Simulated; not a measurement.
# Ligand exchange: BrF + GaH2I → IBr + GaH2F

Species: BrF (bromine fluoride), singlet; GaH2I `[GaH2][I]`, singlet; IBr (iodine monobromide), singlet; GaH2F `[F][GaH2]`, singlet. The partners trade F for I: Br–F and Ga–I bonds give way to Br–I and Ga–F.

Shapes, held fixed at every level: PBE0-D4/def2-TZVP. Programs: an electronic-structure code. The zero-point and thermal change to 298 K, harmonic and unscaled (PBE0-D4/def2-TZVP), is +0.6 kJ/mol.

| level | kind | ΔH(298 K) (kJ/mol) | less CCSD(T)/def2-TZVPP | core time (sum over the molecules) |
| --- | --- | --- | --- | --- |
| HF/def2-SVP | Hartree–Fock | -169.9 | -15.0 | – |
| HF/def2-TZVPP | Hartree–Fock | -166.4 | -11.5 | – |
| SPW92/def2-TZVPP | LDA | -149.9 | +5.0 | 5.1 s |
| PBE-D4/def2-TZVPP | GGA | -148.5 | +6.4 | 8.7 s |
| r2SCAN0-D4/def2-TZVPP | global hybrid | -159.7 | -4.8 | 15 s |
| wB97M-V/def2-TZVPP | range-separated hybrid | -154.6 | +0.3 | 30 s |
| B2PLYP/def2-TZVPP | double hybrid | -159.4 | -4.5 | 19 s |
| CCSD(T)/def2-TZVPP | coupled cluster or CI | -154.9 | 0.0 | 43 s |

The highest level, CCSD(T)/def2-TZVPP, gives ΔH(298 K) = -154.9 kJ/mol; the levels span -169.9 to -148.5. The column of differences is taken from that level and isn't an error. No measured value is set beside it here. For atoms past krypton def2 sets carry core potentials with scalar relativity. Relativity is left out for Br, Ga. Outer-core shells of Br, Ga, I are correlated in most correlated rows, in sets that cover them unevenly. Core time is wall time times threads, on shared x86 and Arm servers, and rough.

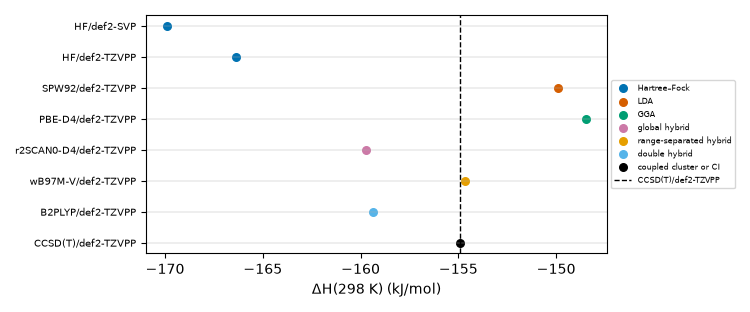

The values of the table, level by level.

Timing: 32 timed runs behind this (inputs of 2 to 4 atoms) took 0.3 to 29 s of wall time each (median 1.6 s), on 2 to 4 threads of AMD EPYC 7R13 or Arm Neoverse V2 (where recorded). Of these: PBE-D4/def2-TZVPP single point (4 runs), 0.5 to 1.4 s each; PBE0-D4/def2-TZVP vibrational analysis (4 runs), 6.5 to 29 s each. The times give a sense of scale, and aren't a controlled comparison. Some hosts were shared with other jobs. The program was a development build.
